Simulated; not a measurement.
# Electronic density of states of amorphous 93SiO₂-7B₂O₃ (mol %)

Amorphous 93SiO₂-7B₂O₃ (mol %). The cell has 88 atoms. It was melted and quenched with a classical force field, then relaxed with the functional used here. Calculated with the PBE functional (a plane-wave cutoff of 420 eV and the Γ point alone). The curves show what each element contributes.

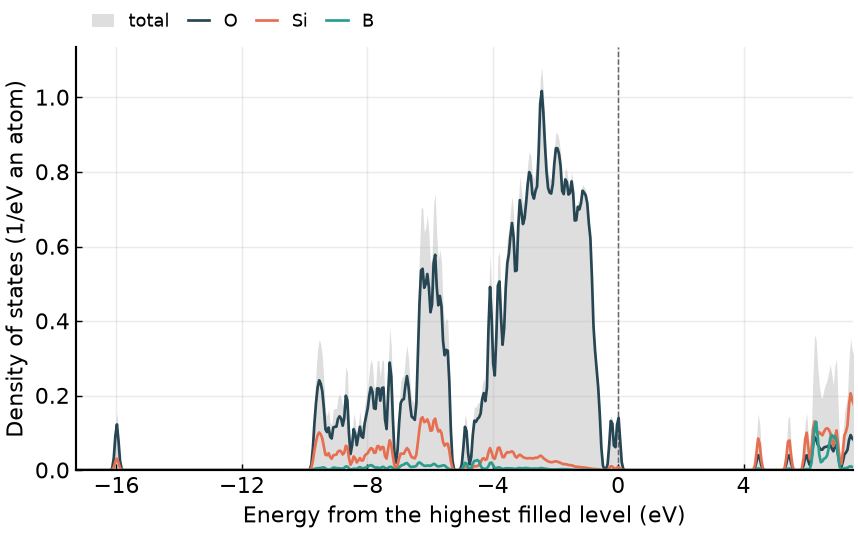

The gap between the highest filled and the lowest empty level is 4.5 eV. Only the Γ point was run; other k-points may narrow this a little. The uppermost 1.5 eV of filled states are almost all O p. Above the gap the curves fall short of the total, since atomic orbitals describe the empty states only in part. The lone peak at 4.5 eV is a single level: the Γ point catches only the bottom of that band, and more k-points would fill the empty stretch above it. Gaps from PBE are as a rule too small. This cell is one sample of the disorder; single levels at the edges of the gap, and with them its width, differ from sample to sample.

Run time: 9.7 s on 4 threads of Intel Xeon Platinum 8375C at 2.90GHz (Ice Lake), shared host (SCF and DOS, PBE, Si13B2O29, 88 atoms, k-mesh 1×1×1, cutoff 420 eV).
